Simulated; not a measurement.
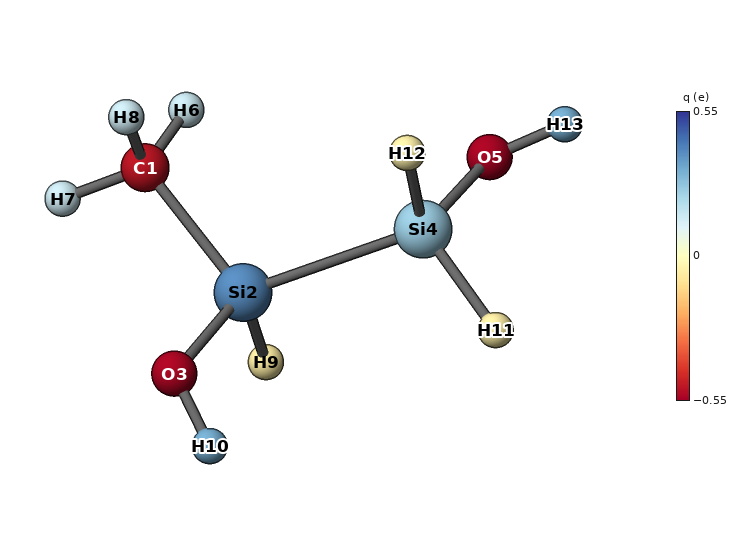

Atoms are coloured by their Mulliken charges. The geometry was computed by an optimisation with PBE0-D4/def2-TZVP. No frequency run is at hand to confirm it as a minimum. Method: RKS PBE0-D4/def2-TZVP.

Which atom carries the highest charge (most positive or least negative)?

Answer. Si2 (0.39 e).

And the lowest?

Answer. O3, O5 (−0.53 e).

Give the Mulliken charges atom by atom.

| atom | value (e) |
| --- | --- |
| C1 | −0.49 |
| Si2 | 0.39 |
| O3 | −0.53 |
| Si4 | 0.25 |
| O5 | −0.53 |
| H6 | 0.15 |
| H7 | 0.14 |
| H8 | 0.14 |
| H9 | −0.06 |
| H10 | 0.32 |
| H11 | −0.06 |
| H12 | −0.05 |
| H13 | 0.32 |

Mulliken values depend strongly on the basis set and can even reverse the polarity of a bond.

Cost: the PBE0-D4/def2-TZVP relaxation behind this (13 atoms in its input) took 13 s (wall time) on one NVIDIA H100 GPU, with 2 threads of AMD EPYC 7R13. The host and GPU were shared, and the program was a development build.
